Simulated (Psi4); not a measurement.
Property calculation, with input and output: CAlClFNO

The run: property calculation of CAlClFNO, SMILES O=C=[N][Al]([F])[Cl]. Method and program: M06-2X/cc-pVDZ, RKS (Psi4 1.11).

The geometry comes from this level: PBE0-D4/def2-TZVP.

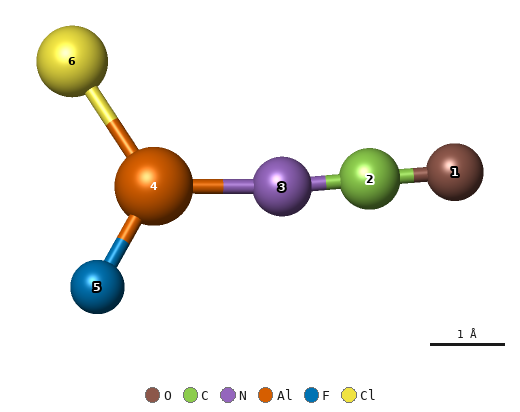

*The structure (ball-and-stick view, seen at a tilt; atoms are numbered from 1 in the order of the input). Sticks mark near contacts.*

Bond lengths as drawn: Al–Cl 2.06 Å, Al–F 1.63 Å, Al–N 1.74 Å, C–N 1.20 Å and C–O 1.16 Å.

Outcome

| quantity | value |
| --- | --- |
| outcome | refused by the program |
| hardware | 1 thread of Intel Xeon @ 2.90GHz (Ice Lake), 16 GiB of memory available, shared host |

What went wrong

The program refused the input: “Fatal Error: Disk algorithm for CD JK not implemented.”

The input (input.dat)
```
memory 1.6 GB

molecule {
  0 1
  O     -3.26166729    -0.56937448     4.44822632
  C     -1.95492168    -0.46241598     2.68643466
  N     -0.60735798    -0.37095324     0.87267552
  Al     1.31298171     0.06254993    -1.76387036
  F      2.60631027    -2.39655067    -3.10368619
  Cl     1.98421243     3.61580197    -3.22727428
  units au
  symmetry c1
}

set basis cc-pVDZ
set reference rks
set puream true
set scf_type cd
set dft_radial_points 99
set dft_spherical_points 590
set cholesky_tolerance 0.001

e, wfn = energy("m06-2x", return_wfn=True)
oeprop(wfn, "DIPOLE", "QUADRUPOLE", "MULLIKEN_CHARGES", "LOWDIN_CHARGES", title="M06-2X")
```

Launch command:
```bash
psi4 -i input.dat -o output.dat -n 1
```

Output
```
Psi4 1.11 release

   => Loading Basis Set <=

    Name: CC-PVDZ
    Role: ORBITAL
    Keyword: BASIS

         ---------------------------------------------------------
                                   SCF
                              RKS Reference
                        1 Threads,   1525 MiB Core
         ---------------------------------------------------------

  ==> Geometry <==

    Molecular point group: c1
    Full point group: C1

    Geometry (in Bohr), charge = 0, multiplicity = 1:

       Center              X                  Y                   Z               Mass
    ------------   -----------------  -----------------  -----------------  -----------------
         O           -3.832594008003    -1.079732935728     5.292532595716    15.994914619570
         C           -2.525848398003    -0.972774435728     3.530740935716    12.000000000000
         N           -1.178284698003    -0.881311695728     1.716981795716    14.003074004430
         AL           0.742054991997    -0.447808525728    -0.919564084284    26.981538530000
         F            2.035383551997    -2.906909125728    -2.259379914284    18.998403162730
         CL           1.413285711997     3.105443514272    -2.382968004284    34.968852682000

  Running in c1 symmetry.

  Rotational constants: A =      0.13278  B =      0.03903  C =      0.03016 [cm^-1]
  Rotational constants: A =   3980.69711  B =   1170.14690  C =    904.31794 [MHz]
  Nuclear repulsion =  298.716656658185627

  Charge       = 0
  Multiplicity = 1
  Electrons    = 60
  Nalpha       = 30
  Nbeta        = 30

  ==> Algorithm <==

  SCF Algorithm Type is CD.
  DIIS enabled.
  MOM disabled.
  Fractional occupation disabled.
  Guess Type is SAD.
  Energy threshold   = 1.00e-06
  Density threshold  = 1.00e-06
  Integral threshold = 1.00e-12

  ==> Primary Basis <==

  Basis Set: CC-PVDZ
    Blend: CC-PVDZ
    Number of shells: 40
    Number of basis functions: 92
    Number of Cartesian functions: 98
    Spherical Harmonics?: true
    Max angular momentum: 2

  ==> DFT Potential <==

   => LibXC <=

    Version 7.1.2

   => Composite Functional: M06-2X <=

    Deriv               =              1
    GGA                 =           TRUE
    Meta                =           TRUE

    Exchange Hybrid     =           TRUE
    MP2 Hybrid          =          FALSE

   => Exchange Functionals <=

    1.0000   XC_HYB_MGGA_X_M06_2X

   => Exact (HF) Exchange <=

    0.5400               HF

   => Correlation Functionals <=

    1.0000   XC_MGGA_C_M06_2X

   => LibXC Density Thresholds  <==

    XC_MGGA_C_M06_2X:  1.00E-12
    XC_HYB_MGGA_X_M06_2X:  1.00E-15

   => Molecular Quadrature <=

    Radial Scheme          =       TREUTLER
    Pruning Scheme         =           NONE
    Nuclear Scheme         =       TREUTLER

    Blocking Scheme        =         OCTREE
    BS radius alpha        =              1
    Pruning alpha          =              1
    Radial Points          =             99
    Spherical Points       =            590
    Total Points           =         334602
    Total Blocks           =           2507
    Max Points             =            256
    Max Functions          =             92
    Weights Tolerance      =       1.00E-15

  ==> Integral Setup <==

RuntimeError:
Fatal Error: Disk algorithm for CD JK not implemented.

Printing out the relevant lines from the Psithon --> Python processed input file:
    core.set_global_option("PUREAM", "true")
    core.set_global_option("SCF_TYPE", "cd")
    core.set_global_option("DFT_RADIAL_POINTS", 99)
    core.set_global_option("DFT_SPHERICAL_POINTS", 590)
    core.set_global_option("CHOLESKY_TOLERANCE", 0.001)
--> e, wfn = energy("m06-2x", return_wfn=True)
    oeprop(wfn, "DIPOLE", "QUADRUPOLE", "MULLIKEN_CHARGES", "LOWDIN_CHARGES", title="M06-2X")

!----------------------------------------------------------------------------------!
!                                                                                  !
! Fatal Error: Disk algorithm for CD JK not implemented.                           !
!                                                                                  !
!----------------------------------------------------------------------------------!

    Psi4 run time: 0:00:00.74
```

Run time: the Psi4 run behind this (6 atoms in its input) lasted 1.6 s of wall time on one thread of Intel Xeon Platinum 8375C (Ice Lake). The machine was shared, so the time is rough.
